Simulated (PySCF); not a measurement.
## Geometry relaxation, with input and output: C5H6

- system: C5H6, SMILES C1=CCC=C1
- method: B3LYP-D3(BJ)/def2-SVP geometry optimisation from the GFN2-xTB point and Hessian, gas phase (PySCF 2.14.0)

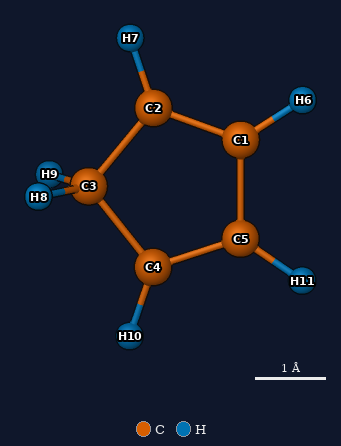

Figure 1. The starting structure (ball-and-stick view, seen at a tilt; atoms are numbered from 1 in the order of the input).

### Input file
```
{"job": {"xc": "B3LYP", "basis": "def2-SVP", "kind": "refine"}, "charge": 0, "multiplicity": 1}
C     -1.488490     1.031111     0.705695
C     -1.651425     0.022744     1.571430
C     -0.832073    -1.145926     1.132978
C     -0.184268    -0.640817    -0.113787
C     -0.577090     0.618860    -0.341244
H     -1.946852     2.002925     0.752587
H     -2.263117     0.009706     2.454836
H     -0.094564    -1.429744     1.887064
H     -1.448771    -2.027096     0.942794
H      0.487821    -1.234725    -0.705564
H     -0.281457     1.249510    -1.160705
```

The first line tells a small driver script what to run in PySCF; the rest is the geometry in Å.

Launch command:
```bash
OMP_NUM_THREADS=1 python <driver script> task.json out
```

### What the program printed
```
step      E/eV     max force
  0     -5278.36782   0.6181
  1     -5278.42486   0.1619
  2     -5278.42527   0.0037
```

### Trajectory as extended XYZ (Å, eV, eV/Å), 3 frames, from step=0 to step=2
```
11
Properties=species:S:1:pos:R:3:forces:R:3 step=0 energy=-5278.36782
C    -1.4885    1.0311    0.7057   -0.1220   0.3090  -0.0210
C    -1.6514    0.0227    1.5714   -0.0940  -0.3960   0.3850
C    -0.8321   -1.1459    1.1330   -0.0420   0.3890  -0.1870
C    -0.1843   -0.6408   -0.1138    0.1880  -0.5240   0.0600
C    -0.5771    0.6189   -0.3412    0.0660   0.2240  -0.2380
H    -1.9469    2.0029    0.7526   -0.2910   0.5210   0.0890
H    -2.2631    0.0097    2.4548   -0.3720   0.0780   0.4860
H    -0.0946   -1.4297    1.8871    0.3000  -0.1980   0.3380
H    -1.4488   -2.0271    0.9428   -0.2360  -0.4310  -0.0350
H     0.4878   -1.2347   -0.7056    0.3940  -0.2690  -0.3930
H    -0.2815    1.2495   -1.1607    0.2080   0.2960  -0.4840
11
Properties=species:S:1:pos:R:3:forces:R:3 step=1 energy=-5278.42486
C    -1.4957    1.0403    0.7093   -0.0530   0.0830   0.0250
C    -1.6598    0.0229    1.5849   -0.0420   0.0310   0.0390
C    -0.8319   -1.1463    1.1333    0.0170  -0.1440   0.0720
C    -0.1739   -0.6493   -0.1222    0.0390  -0.0060  -0.0530
C    -0.5720    0.6225   -0.3517    0.0410   0.0400  -0.0840
H    -1.9681    2.0234    0.7681    0.0130  -0.0240  -0.0040
H    -2.2849    0.0256    2.4793    0.0180  -0.0110  -0.0200
H    -0.0896   -1.4495    1.8988   -0.0290   0.0090  -0.0290
H    -1.4516   -2.0466    0.9484    0.0240   0.0310   0.0090
H     0.5115   -1.2392   -0.7330   -0.0180   0.0050   0.0220
H    -0.2643    1.2528   -1.1891   -0.0090  -0.0140   0.0220
11
Properties=species:S:1:pos:R:3:forces:R:3 step=2 energy=-5278.42527
C    -1.4964    1.0418    0.7096    0.0010  -0.0010   0.0000
C    -1.6602    0.0236    1.5850    0.0000   0.0000   0.0010
C    -0.8317   -1.1482    1.1343   -0.0010   0.0030  -0.0020
C    -0.1736   -0.6489   -0.1229    0.0000  -0.0010   0.0000
C    -0.5713    0.6234   -0.3531    0.0000  -0.0010   0.0010
H    -1.9683    2.0244    0.7679    0.0000   0.0000   0.0000
H    -2.2845    0.0240    2.4792    0.0000   0.0020  -0.0010
H    -0.0899   -1.4500    1.8987    0.0000  -0.0020   0.0010
H    -1.4510   -2.0469    0.9490    0.0000  -0.0010   0.0010
H     0.5109   -1.2403   -0.7320   -0.0010   0.0020   0.0000
H    -0.2641    1.2536   -1.1897    0.0000  -0.0010   0.0000
```

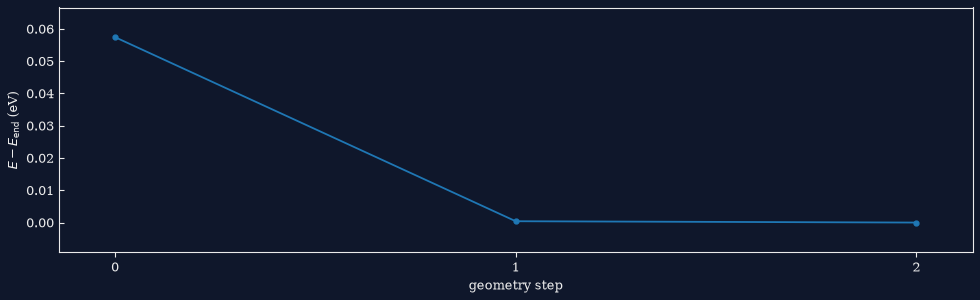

Figure 2. Progress of the relaxation, step by step (steps are counted from 0).

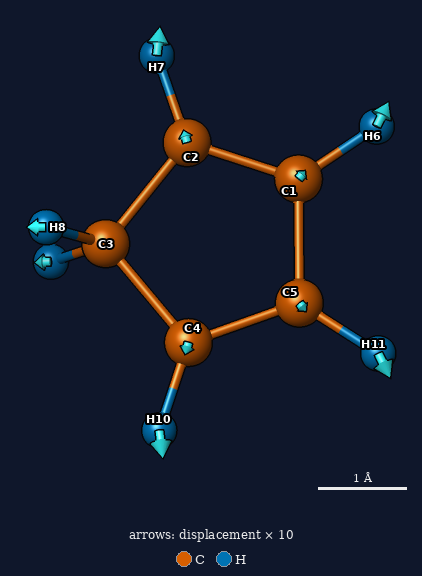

Figure 3. The starting structure with the displacements as teal arrows, magnified 10 times (ball-and-stick view, seen at a tilt). The two geometries are laid on each other by the best rigid fit. The largest moves after the best rigid fit, 0.035 Å, are those of H7 and H10. Largest moves by element: H 0.035 Å, C 0.016 Å. Among the contacts that change: C1–C5 1.448 → 1.470 Å, C1–H6 1.076 → 1.092 Å, C2–H7 1.075 → 1.091 Å, C3–H8 1.092 → 1.107 Å. The energy falls by 0.057 eV in 2 geometry steps. Largest force component: 0.52 eV/Å at the start, 0.003 eV/Å at the end. (Atoms are counted from 1 in the order of the input.)

### Key numbers

- outcome: converged
- total energy: −193.978552 hartree
- hardware: 1 CPU thread, shared host
- wall time: 11 s
- peak memory: 0.52 GiB

Hardware used: one thread of Arm Neoverse V2. The machine was shared with other jobs.
